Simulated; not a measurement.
```xyz
6
charge 1, multiplicity 1
Cl   -3.0165   -0.2585   -1.2908
C     0.7644    0.3245    0.7919
Al    2.5207    0.2166    0.0179
Cl   -0.6528    0.9581    0.4882
H    -3.8726   -0.8197   -0.5176
H     3.9095   -0.4322    0.3158
```

Work out the structure from the coordinates.

Formula CH2AlCl2(+). Judged by distances it falls into 2 fragments: HCl, CHAlCl. The point group is C1. Coordination: 1 C bent; 1 Al bent.

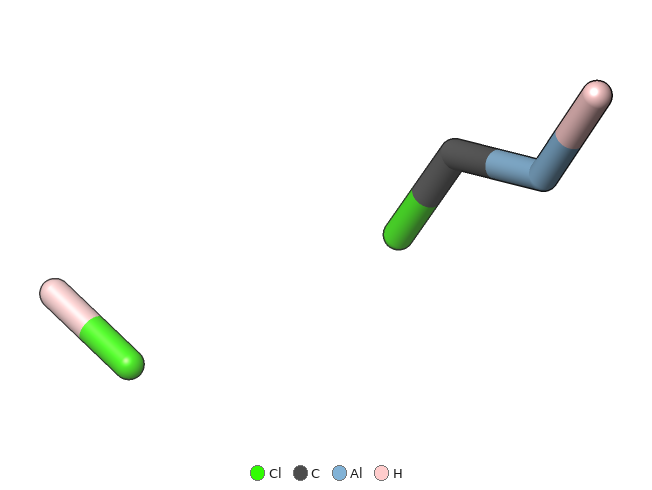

The picture comes from a calculation with the program.

Cost: the B3LYP-D4/def2-TZVPP run behind this (6 atoms in its input) took 4.8 s of wall time on 2 threads of Arm Neoverse V1. The host was shared with other jobs. The program was a development build.
